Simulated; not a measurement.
## CeInGa2Au: relaxing a made-up structure

Starting from a made-up structure for CeInGa2Au, the aim is the relaxed cell, its shortest contacts and, where a second run follows, its electronic structure.

Program: an electronic-structure code. Level of theory: DFT, PBEsol, plane-wave PAW, default files, scalar-relativistic, ferromagnetic start, cell and ions relaxed at zero pressure, in the first sound run; inputs show where later runs differ. Results are calculated unless marked as measured.

In doubt: a part-filled 4f shell, where there is one, can sit in one of many states, so energies may not be the lowest and differences between runs may mislead; derivatives with an open 4f shell can jump between states, which bears on forces and vibrations.

## Step 1: Set-up

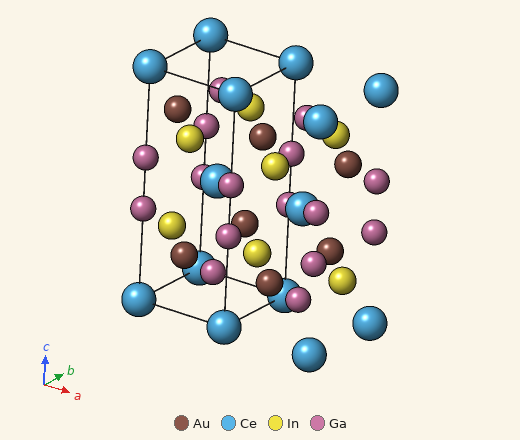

Start, viewed from a free direction; gold brown, cerium blue, indium yellow, gallium pink. 2×1×1 cells are drawn. This picture shows the conventional cell, with its axes. Some periodic images of atoms are drawn too.

## Step 2: Relaxing cell and atoms

The guessed cell has no reason to be at equilibrium. It is relaxed with the atoms, within the space group of the guess.

Contents of input.yaml:

```yaml
crystal:
  lattice:
    - [-2.2365, 2.2365, 5.43]
    - [2.2365, -2.2365, 5.43]
    - [2.2365, 2.2365, -5.43]
  atoms:
    - { symbol: Au, position: [0.25, 0.75, 0.5] }
    - { symbol: Ce, position: [0.0, 0.0, 0.0], spin: 1.0 }
    - { symbol: In, position: [0.75, 0.25, 0.5] }
    - { symbol: Ga, position: [0.3904, 0.3904, 0.0] }
    - { symbol: Ga, position: [0.6096, 0.6096, 0.0] }
magnetization:
  spin_polarized: true
kpoints:
  mp_grid: { grid: [8, 8, 8] }
scf:
  occupations: { method: fermi_dirac, width: 0.05 }
hamiltonian:
  xc: pbesol
  pseudopotentials: { kind: paw }
relax:
  f_tol: 0.015
  max_steps: 70
  cell: {}
output:
  forces: true
  stress: true
```

Run with:

```console
> dft run input.yaml --threads 4 --pin off --max-ram 8192MiB --backend cpu --events-out ev --progress --plain --runs-dir out
```

Numbers of over 12 decimals in the logs are rounded to 6 here.

The log of the run:

```text
band count auto-derived: 45 (N_el = 70.0; filled up to band 35; 43 by the electrons, moments and atoms)
Engine: dft, aarch64-unknown-linux-gnu
Pseudopotentials: kind: paw
Pseudopotential: Au, paw, valence charge 19, recommended cutoff 420 eV (normal), Au.paw
Pseudopotential: Ce, paw, valence charge 12, recommended cutoff 420 eV (normal), Ce.paw
Pseudopotential: In, paw, valence charge 13, recommended cutoff 420 eV (normal), In.paw
Pseudopotential: Ga, paw, valence charge 13, recommended cutoff 420 eV (normal), Ga.paw
Functional definition: PBEsol
  exchange = pbesol_x
  correlation = pbesol_c
Crystal: 5 atoms, lattice volume = 108.642 Å³
Basis set: ecut = 420 eV, 2131 PW (Γ), exchange–correlation on 90×90×90 points (8 copies of the dense FFT grid, shifted against one another)
Bands: 45, of which v1, the nominal top of the filled ones, is band 35 counted from 1 (34 counted from 0)
Symmetry: 8 space group operations
Space group: I-4m2 (ITA 119), of the structure as read, at distance tolerance 4.8e-5 Å
Magnetic group: BNS 119.315 (UNI 975), of the structure as read, at distance tolerance 4.8e-5 Å
k-points: 59 of 512 (time reversal used)
Non-local potential: Au, projectors of the file, l = 0: 3, l = 1: 2, l = 2: 2, l = 3: 1
Non-local potential: Ce, projectors of the file, l = 0: 3, l = 1: 2, l = 2: 2, l = 3: 3
Non-local potential: In, projectors of the file, l = 0: 2, l = 1: 2, l = 2: 2, l = 3: 2
Non-local potential: Ga, projectors of the file, l = 0: 2, l = 1: 2, l = 2: 3, l = 3: 1
PAW form: soft (Blöchl's): semilocal exchange-correlation on the pseudo side does not see the compensation charge
PAW frozen core: Au, regenerated for the run's functional, and the local potential with it (the file was generated under x = pbe(κ = 0.804, μ = 0.219515), c = pbe(β = 0.066725))
PAW frozen core: Ce, regenerated for the run's functional, and the local potential with it (the file was generated under x = pbe(κ = 0.804, μ = 0.219515), c = pbe(β = 0.066725))
PAW frozen core: In, regenerated for the run's functional, and the local potential with it (the file was generated under x = pbe(κ = 0.804, μ = 0.219515), c = pbe(β = 0.066725))
PAW frozen core: Ga, regenerated for the run's functional, and the local potential with it (the file was generated under x = pbe(κ = 0.804, μ = 0.219515), c = pbe(β = 0.066725))
PAW one-centre angular grid: Au, 590 points (default); XC on 64 Gauss nodes
PAW one-centre angular grid: Ce, 590 points (default); XC on 64 Gauss nodes
PAW one-centre angular grid: In, 590 points (default); XC on 64 Gauss nodes
PAW one-centre angular grid: Ga, 590 points (default); XC on 64 Gauss nodes
Initial density: superposition of atomic densities (chi_scale 0.1, normalization cell, long waves kept (reshape's long-wave potential 0.00 eV rms))
Starting moments: Σ|m| = 1 μB on 1 of 5 sites
Initial wavefunctions: pseudopotential atomic-orbital guess
Functional: x = pbesol(κ = 0.804, μ = 0.123457), c = pbesol(β = 0.046)
SCF iter   1: F=—  HF=-32522.534749 eV  |F-HF|=—  |Δ(HF+E_count)|=         —  Δρ=1.35e-1 (↑1.34e-1 ↓1.35e-1)  dr2=1.72e2  dr2_m=3.73e-1  M=0.216 μB ∫|m|=0.355 μB  β_m=0.30  ethr=3.10e-3  ⟨swp⟩=6.2  Hψ=19099  notcnv=0
Mixer restart at iter 1: flushing history
preconditioner: auto → Kerker (q_TF=auto, 2.536 Å⁻¹)  [metal: Δε(μ)=0.017 eV  Ē_g=12.509 eV  σ=0.050 eV  W_gap=0.08  n_scr=32 (ndim 8)  ℏωp=27.6 eV  f_vac=0.001  D(μ)=5.72/eV (n_scr^D=52)]
spin=Collinear: Kerker preconditioning applied to the charge; magnetization (m = ρ↑ − ρ↓) channel mixes plain (no charge-response kernel on spin).
SCF iter   2: F=—  HF=-32507.181774 eV  |F-HF|=—  |Δ(HF+E_count)|=    1.54e1  Δρ=4.18e-2 (↑2.94e-2 ↓4.18e-2)  dr2=5.39e0  dr2_m=1.33e-1  M=0.529 μB ∫|m|=0.561 μB  β_m=0.32  ethr=3.10e-3  ⟨swp⟩=4.0  Hψ=14317  notcnv=0
SCF iter   3: F=—  HF=-32506.517381 eV  |F-HF|=—  |Δ(HF+E_count)|=   6.64e-1  Δρ=2.91e-2 (↑1.71e-2 ↓2.91e-2)  dr2=2.34e0  dr2_m=7.73e-2  M=0.602 μB ∫|m|=0.640 μB  β_m=0.55  ethr=3.10e-3  ⟨swp⟩=2.8  Hψ=7889  notcnv=0
SCF iter   4: F=—  HF=-32506.061243 eV  |F-HF|=—  |Δ(HF+E_count)|=   4.56e-1  Δρ=8.80e-3 (↑8.80e-3 ↓5.23e-3)  dr2=2.18e-1  dr2_m=2.61e-2  M=0.736 μB ∫|m|=0.797 μB  β_m=0.78  ethr=3.10e-3  ⟨swp⟩=4.1  Hψ=11827  notcnv=0  defer=1
SCF iter   5: F=—  HF=-32506.101571 eV  |F-HF|=—  |Δ(HF+E_count)|=   4.03e-2  Δρ=4.42e-3 (↑4.42e-3 ↓2.31e-3)  dr2=7.00e-2  dr2_m=4.26e-3  M=0.810 μB ∫|m|=0.874 μB  β_m=0.69  ethr=3.12e-4  ⟨swp⟩=3.3  Hψ=12212  notcnv=0
SCF iter   6: F=—  HF=-32506.096914 eV  |F-HF|=—  |Δ(HF+E_count)|=   4.66e-3  Δρ=2.38e-3 (↑2.38e-3 ↓1.55e-3)  dr2=4.05e-2  dr2_m=8.24e-4  M=0.836 μB ∫|m|=0.899 μB  β_m=0.69  ethr=1.00e-4  ⟨swp⟩=2.7  Hψ=10641  notcnv=0
SCF iter   7: F=—  HF=-32506.097428 eV  |F-HF|=—  |Δ(HF+E_count)|=   5.14e-4  Δρ=1.31e-3 (↑1.31e-3 ↓1.17e-3)  dr2=1.61e-2  dr2_m=4.43e-5  M=0.863 μB ∫|m|=0.925 μB  β_m=0.84  ethr=5.78e-5  ⟨swp⟩=2.7  Hψ=10718  notcnv=0
SCF iter   8: F=—  HF=-32506.094745 eV  |F-HF|=—  |Δ(HF+E_count)|=   2.68e-3  Δρ=3.75e-4 (↑3.75e-4 ↓2.44e-4)  dr2=6.24e-4  dr2_m=2.50e-5  M=0.875 μB ∫|m|=0.937 μB  β_m=0.92  ethr=2.30e-5  ⟨swp⟩=2.1  Hψ=9942  notcnv=0
SCF iter   9: F=—  HF=-32506.095068 eV  |F-HF|=—  |Δ(HF+E_count)|=   3.22e-4  Δρ=1.81e-4 (↑1.81e-4 ↓9.66e-5)  dr2=1.12e-4  dr2_m=5.09e-6  M=0.872 μB ∫|m|=0.933 μB  β_m=0.96  ethr=8.91e-7  ⟨swp⟩=2.1  Hψ=9955  notcnv=0
SCF iter  10: F=—  HF=-32506.095134 eV  |F-HF|=—  |Δ(HF+E_count)|=   6.63e-5  Δρ=1.34e-4 (↑1.34e-4 ↓5.70e-5)  dr2=1.62e-5  dr2_m=5.76e-6  M=0.871 μB ∫|m|=0.933 μB  β_m=0.98  ethr=1.60e-7  ⟨swp⟩=2.2  Hψ=9995  notcnv=0
SCF iter  11: F=—  HF=-32506.095358 eV  |F-HF|=—  |Δ(HF+E_count)|=   2.24e-4  Δρ=5.72e-5 (↑5.72e-5 ↓2.42e-5)  dr2=4.52e-6  dr2_m=1.02e-6  M=0.873 μB ∫|m|=0.934 μB  β_m=0.99  ethr=2.31e-8  ⟨swp⟩=2.0  Hψ=9504  notcnv=0
SCF iter  12: F=—  HF=-32506.095362 eV  |F-HF|=—  |Δ(HF+E_count)|=   3.43e-6  Δρ=2.69e-5 (↑2.69e-5 ↓1.05e-5)  dr2=1.35e-6  dr2_m=2.05e-7  M=0.874 μB ∫|m|=0.935 μB  β_m=1.00  ethr=6.45e-9  ⟨swp⟩=2.0  Hψ=9414  notcnv=0
SCF iter  13: F=—  HF=-32506.095362 eV  |F-HF|=—  |Δ(HF+E_count)|=   4.00e-7  Δρ=7.84e-6 (↑7.84e-6 ↓4.19e-6)  dr2=1.88e-7  dr2_m=1.08e-8  M=0.874 μB ∫|m|=0.935 μB  β_m=0.99  ethr=1.92e-9  ⟨swp⟩=2.0  Hψ=9448  notcnv=0
SCF iter  14: F=—  HF=-32506.095362 eV  |F-HF|=—  |Δ(HF+E_count)|=   2.31e-9  Δρ=2.51e-6 (↑2.51e-6 ↓1.14e-6)  dr2=1.16e-8  dr2_m=1.82e-9  M=0.875 μB ∫|m|=0.935 μB  β_m=0.99  ethr=2.68e-10  ⟨swp⟩=2.2  Hψ=9703  notcnv=0
[...]
SCF iter   8: F=—  HF=-32506.224284 eV  |F-HF|=—  |Δ(HF+E_count)|=   1.76e-6  Δρ=2.26e-5 (↑2.26e-5 ↓1.44e-5)  dr2=8.97e-7  dr2_m=7.96e-8  M=0.804 μB ∫|m|=0.866 μB  β_m=0.98  ethr=1.29e-8  ⟨swp⟩=2.0  Hψ=9809  notcnv=0
SCF iter   9: F=—  HF=-32506.224284 eV  |F-HF|=—  |Δ(HF+E_count)|=   7.28e-7  Δρ=1.28e-5 (↑1.28e-5 ↓5.99e-6)  dr2=1.10e-7  dr2_m=4.10e-8  M=0.804 μB ∫|m|=0.866 μB  β_m=0.99  ethr=1.28e-9  ⟨swp⟩=2.1  Hψ=9595  notcnv=0
SCF iter  10: F=—  HF=-32506.224285 eV  |F-HF|=—  |Δ(HF+E_count)|=   5.56e-7  Δρ=5.46e-6 (↑5.46e-6 ↓4.41e-6)  dr2=1.13e-7  dr2_m=2.67e-9  M=0.804 μB ∫|m|=0.866 μB  β_m=0.99  ethr=1.57e-10  ⟨swp⟩=3.0  Hψ=10127  notcnv=0
SCF iter  11: F=—  HF=-32506.224285 eV  |F-HF|=—  |Δ(HF+E_count)|=   3.76e-9  Δρ=2.63e-6 (↑2.63e-6 ↓1.20e-6)  dr2=1.19e-8  dr2_m=1.29e-9  M=0.804 μB ∫|m|=0.866 μB  β_m=1.00  ethr=1.57e-10  ⟨swp⟩=2.0  Hψ=9514  notcnv=0
SCF iter  12: F=-32506.224285 eV  HF=-32506.224285 eV  |F-HF|=1.16e-9  |Δ(HF+E_count)|=   1.11e-8  Δρ=1.38e-6 (↑1.38e-6 ↓3.83e-7)  dr2=1.94e-9  dr2_m=3.88e-10  M=0.804 μB ∫|m|=0.866 μB  ethr=1.70e-11  ⟨swp⟩=2.1  Hψ=18062  notcnv=0
SCF 3 converged in 12 iterations: F = -32506.224285 eV  dr2 = 1.94e-9
relax step   3: F+E_penalty+E_count = -32506.22428493 eV  Δ(F+E_penalty+E_count) = -3.778e-2 eV  max|allowed force component| = 3.564e-3 eV/Å  Δτ_max = 0.0092 Å  P = -0.258 GPa  Ω = 102.724 Å³  energy of the carried Pulay correction = +1.386e-3 eV  (12 SCF iters, dr2 threshold 5.00e-7 eV, accepted)
[...]
relax step   4: F+E_penalty+E_count = -32506.22676906 eV  Δ(F+E_penalty+E_count) = -2.484e-3 eV  max|allowed force component| = 8.431e-3 eV/Å  Δτ_max = 0.0049 Å  P = -0.009 GPa  Ω = 102.369 Å³  energy of the carried Pulay correction = +1.471e-3 eV  (9 SCF iters, dr2 threshold 5.00e-7 eV, accepted)
[...]
relax step   5: F+E_penalty+E_count = -32506.22694355 eV  Δ(F+E_penalty+E_count) = -1.745e-4 eV  max|allowed force component| = 1.538e-3 eV/Å  Δτ_max = 0.0022 Å  P = +0.005 GPa  Ω = 102.329 Å³  energy of the carried Pulay correction = +1.481e-3 eV  (9 SCF iters, dr2 threshold 4.02e-8 eV, accepted)
Initial wavefunctions: pseudopotential atomic-orbital guess (no wavefunctions were taken with the density)
iter 1 solved again at ethr=5.05e-8 eV; its pass at ethr=3.10e-3 eV (dr2=3.53e-5 eV) is discarded
SCF iter   1: F=—  HF=-32506.225544 eV  |F-HF|=—  |Δ(HF+E_count)|=         —  Δρ=1.12e-4 (↑1.11e-4 ↓1.12e-4)  dr2=3.02e-6  dr2_m=8.90e-9  M=0.821 μB ∫|m|=0.876 μB  β_m=0.65  ethr=5.05e-8  ⟨swp⟩=3.7  Hψ=37043  notcnv=0
preconditioner: auto → Kerker (q_TF=auto, 2.561 Å⁻¹)  [metal: Δε(μ)=0.001 eV  Ē_g=11.951 eV  σ=0.050 eV  W_gap=0.01  n_scr=32 (ndim 8)  ℏωp=28.4 eV  f_vac=0.001  D(μ)=8.88/eV (n_scr^D=102)]
spin=Collinear: Kerker preconditioning applied to the charge; magnetization (m = ρ↑ − ρ↓) channel mixes plain (no charge-response kernel on spin).
SCF iter   2: F=—  HF=-32506.225502 eV  |F-HF|=—  |Δ(HF+E_count)|=   4.24e-5  Δρ=4.80e-5 (↑4.78e-5 ↓4.80e-5)  dr2=1.85e-6  dr2_m=1.99e-9  M=0.821 μB ∫|m|=0.876 μB  β_m=0.53  ethr=4.32e-9  ⟨swp⟩=2.2  Hψ=9235  notcnv=0
SCF iter   3: F=—  HF=-32506.225505 eV  |F-HF|=—  |Δ(HF+E_count)|=   2.81e-6  Δρ=2.22e-5 (↑2.21e-5 ↓2.22e-5)  dr2=2.56e-7  dr2_m=1.50e-9  M=0.821 μB ∫|m|=0.876 μB  β_m=0.62  ethr=2.64e-9  ⟨swp⟩=2.0  Hψ=7333  notcnv=0
SCF iter   4: F=—  HF=-32506.225506 eV  |F-HF|=—  |Δ(HF+E_count)|=   9.69e-7  Δρ=2.65e-6 (↑2.65e-6 ↓2.59e-6)  dr2=1.52e-8  dr2_m=1.36e-10  M=0.821 μB ∫|m|=0.876 μB  β_m=0.70  ethr=3.66e-10  ⟨swp⟩=2.0  Hψ=7783  notcnv=0
SCF iter   5: F=—  HF=-32506.225506 eV  |F-HF|=—  |Δ(HF+E_count)|=   1.41e-8  Δρ=7.11e-7 (↑7.11e-7 ↓6.87e-7)  dr2=1.20e-9  dr2_m=1.54e-11  M=0.821 μB ∫|m|=0.876 μB  β_m=0.85  ethr=2.17e-11  ⟨swp⟩=2.0  Hψ=9156  notcnv=0
SCF iter   6: F=—  HF=-32506.225502 eV  |F-HF|=—  |Δ(HF+E_count)|=   3.25e-6  Δρ=2.94e-7 (↑2.94e-7 ↓2.57e-7)  dr2=9.87e-11  dr2_m=6.39e-12  M=0.821 μB ∫|m|=0.876 μB  β_m=0.92  ethr=1.72e-12  ⟨swp⟩=2.0  Hψ=9198  notcnv=0
SCF iter   7: F=—  HF=-32506.225502 eV  |F-HF|=—  |Δ(HF+E_count)|=  1.16e-10  Δρ=1.14e-7 (↑1.14e-7 ↓5.05e-8)  dr2=9.36e-12  dr2_m=3.03e-12  M=0.821 μB ∫|m|=0.876 μB  β_m=0.96  ethr=1.00e-12  ⟨swp⟩=1.1  Hψ=5331  notcnv=0
SCF iter   8: F=-32506.225502 eV  HF=-32506.225502 eV  |F-HF|=3.64e-12  |Δ(HF+E_count)|=  1.82e-11  Δρ=1.40e-7 (↑1.40e-7 ↓1.47e-8)  dr2=1.39e-11  dr2_m=4.73e-12  M=0.821 μB ∫|m|=0.876 μB  ethr=1.00e-12  ⟨swp⟩=3.0  Hψ=18771  notcnv=0
SCF 6 converged in 8 iterations: F = -32506.225502 eV  dr2 = 1.39e-11
relax step   6: F+E_penalty+E_count = -32506.22550247 eV  Δ(F+E_penalty+E_count) = +1.441e-3 eV  max|allowed force component| = 1.227e-3 eV/Å  Δτ_max = 0.0000 Å  P = +0.004 GPa  Ω = 102.329 Å³  stress off target by 2.19e-2 GPa  SCF on the basis re-selected at this cell (its energy is not comparable with the rows above)  (8 SCF iters)
basis re-selected at this cell: Δ(F+E_penalty+E_count) = +1.441e-3 eV, ΔP = -0.001 GPa vs the last step (what re-selecting the basis moved, of the pressure what is left beyond the Pulay correction that the steps carried, after the strain that the cell walked since its last selection, with what the two solves' SCF thresholds leave and, on support functions, any second-order correction that the steps lacked; it is no m [...]
SCF converged after 8 iterations
Magnetization: 0.8213 μB (35.4107 up, 34.5893 down)
Absolute magnetization: 0.8762 μB (∫|ρ↑−ρ↓|, with the PAW one-centre terms)
Spin contamination: 0.0268 ħ² per cell (⟨S²⟩ above its minimum at these occupations)
Per-site moments (μB) at R_I (Å): [(-0.00344498, 1.098390), (0.788927, 1.347884), (-0.00438675, 1.098390), (-0.00173552, 0.986659), (-0.00173552, 0.986659)]
Free energy (F): -32506.225502 eV
Harris-Foulkes:  -32506.225502 eV  (|F-HF|=3.64e-12)
Internal energy: -32506.149523 eV  (E = F + TS)
E sigma→0 (E₀):  -32506.187513 eV
Entropy (-TS):   -0.075979 eV (-15.196 meV/atom)
Fermi energy:    14.045804 eV
--- Per-component energies (eV) ---
  E_band       = -298.670294
  E_kinetic    = 1451.316382
  E_local      = -7527.094950  (includes V_loc(G=0)·N_el)
  E_nonlocal   = 1254.513668
  E_hartree    = 3356.368782
  E_xc         = -801.754582
  E_vxc        = -741.740069  (∫ρ·V_xc dr)
  E_paw        = -22934.356713  (= ΣΔE_a)
  E_vpaw       = -1448.404033  (= ΣTr[D̂ρ^β])
  E_aug_tail   = 0.001131  (compensation charges beyond the density's cutoff)
  E_ewald      = -7307.640873
  E_core_change = 2.497633  (= ΣΔE_core)
  E_smearing   = -0.075979  (= −TS)
  E_closure    = -0.000000  (closes the sum)
  Σ components = -32506.225502   (vs F -32506.225502, Δ=0.00e0)
--- Forces (eV/Å), atoms counted from 1 ---
  atom   1  Au     0.00000000     0.00000000    -0.00000000
  atom   2  Ce     0.00000000     0.00000000    -0.00000000
  atom   3  In    -0.00000000    -0.00000000     0.00000000
  atom   4  Ga     0.00000000     0.00000000    -0.00122716
  atom   5  Ga    -0.00000000     0.00000000     0.00122716
  max |Σ_I F_I| component: 1.52e-16 eV/Å
--- Stress (GPa, compression-positive) ---
       -0.004679       0.000000       0.000000
        0.000000      -0.004679       0.000000
        0.000000       0.000000       0.021940
  P = ⅓ Tr σ = 0.0042 GPa (0.042 kbar)
--- Relaxed structure (5 steps of the walk, 5 accepted, 1 SCFs on fresh bases) ---
  F+E_penalty+E_count = -32506.22550247 eV   max|allowed force component| = 1.227e-3 eV/Å   (the final SCF, on the basis selected at the relaxed cell)
  cell:  # Å, volume = 102.3289 Å³
    - [-2.150220, 2.150220, 5.533154]
    - [2.150220, -2.150220, 5.533154]
    - [2.150220, 2.150220, -5.533154]
  atoms:
    - { symbol: Au, position: [0.250000, 0.750000, 0.500000] }
    - { symbol: Ce, position: [0, 0, 0] }
    - { symbol: In, position: [0.750000, 0.250000, 0.500000] }
    - { symbol: Ga, position: [0.391929, 0.391929, 0] }
    - { symbol: Ga, position: [0.608071, 0.608071, 0] }
```

Elapsed: 4.3 min, on 4 threads of Arm Neoverse N1, shared host; peak memory 0.9 GiB.

Step by step:

```tsv
step	energy less that of the first step (eV)	largest force component (eV/Å)	pressure (GPa)	volume (Å³)
1	0.0000	0.3452	-4.22	108.64
2	-0.0911	0.3365	3.48	98.90
3	-0.1289	0.0036	-0.26	102.72
4	-0.1314	0.0084	-0.01	102.37
5	-0.1316	0.0015	0.01	102.33
6*	-0.1301	0.0012	0.00	102.33
```

Relaxation steps marked * repeat the geometry before them on a plane-wave basis chosen anew for their cell, so energy and pressure can jump there.

The run keeps the 8 symmetry operations that it works with, so distortions that break them were not tested.

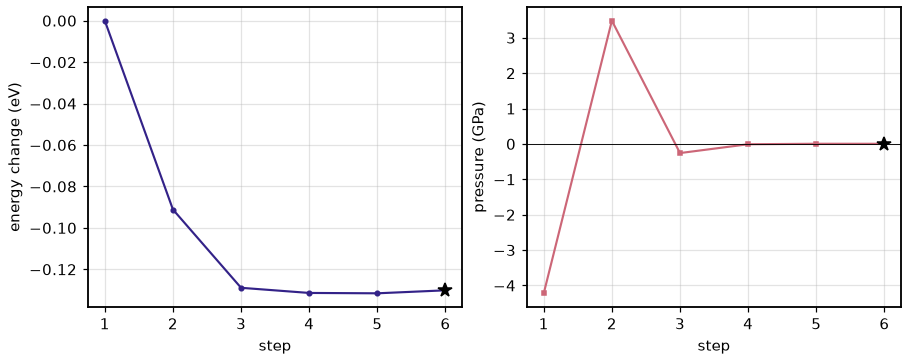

Energy and pressure along the relaxation. Stars mark steps on a basis chosen anew.

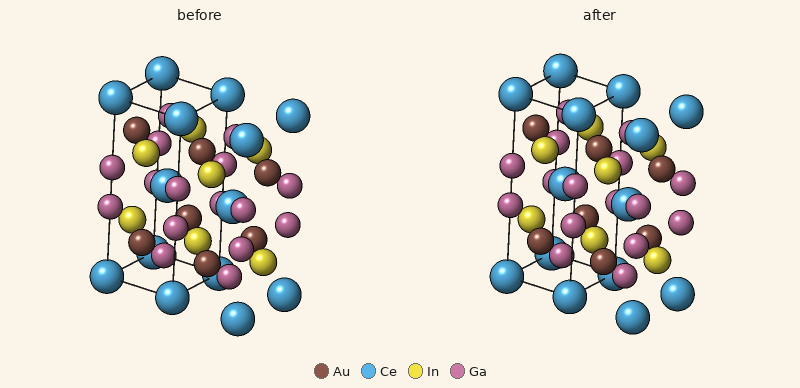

Before and after, at one scale.

```tsv
conventional cell, symmetrised	before	after	change
a (Å)	4.473	4.300	-3.9 %
b (Å)	4.473	4.300	-3.9 %
c (Å)	10.860	11.066	+1.9 %
volume (Å³/atom)	21.73	20.47	-5.8 %
```

The atoms that moved most (Å, as changes of fractional coordinates times the final cell):

```tsv
atom	dx	dy	dz	length
Ga5	0.000	0.000	-0.017	0.017
Ga4	0.000	0.000	0.017	0.017
```

Numbers from this step:

```
free energy             : -32506.2255 eV
energy at zero smearing : -32506.1875 eV
smearing term TS        : 0.07598 eV
Fermi energy            : 14.05 eV
magnetization           : 0.8213 μB
absolute magnetization  : 0.8762 μB
site moments            : -0.003445, 0.7889, -0.004387, -0.001736, -0.001736 μB
electrons               : 70
symmetry operations     : 8
pressure                : 0.004194 GPa
```

Site moment by atom:

```tsv
atom	site moment (μB)
Au1	-0.003
Ce2	0.789
In3	-0.004
Ga4	-0.002
Ga5	-0.002
```

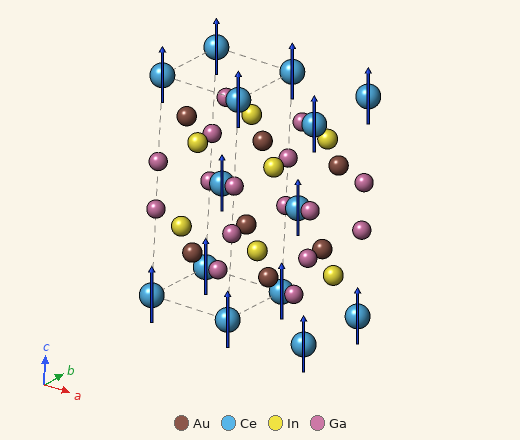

Site moment as arrows, the longest 0.789 μB. Up and down stand for the sign. Arrows give size and sign along the axis of quantisation, drawn up and down the page. 2×1×1 conventional cells are drawn. Some periodic images of atoms are drawn too.

The shortest distance of each pair, which need not be the same contact before and after:

```tsv
pair	guess (Å)	relaxed (Å)
Ga–Ga	2.381	2.392
Ga–In	2.707	2.663
Au–Ga	2.707	2.663
Au–In	3.163	3.041
Ce–Ga	3.379	3.268
```

The relaxation ends with a largest force component of 0.0012 eV/Å and a pressure of 0.00 GPa.

(Part 1 of 2 ends here.)

[Logs are printed without paths, hosts, clocks, repeated set-up lines and the standing remarks that a program may print on its own settings, such as how far it seeks lower states.]

[Hosts, paths, dates, database ids (printed as entryN), source tags and the programs' standing remarks are cut or masked in the printed files.]
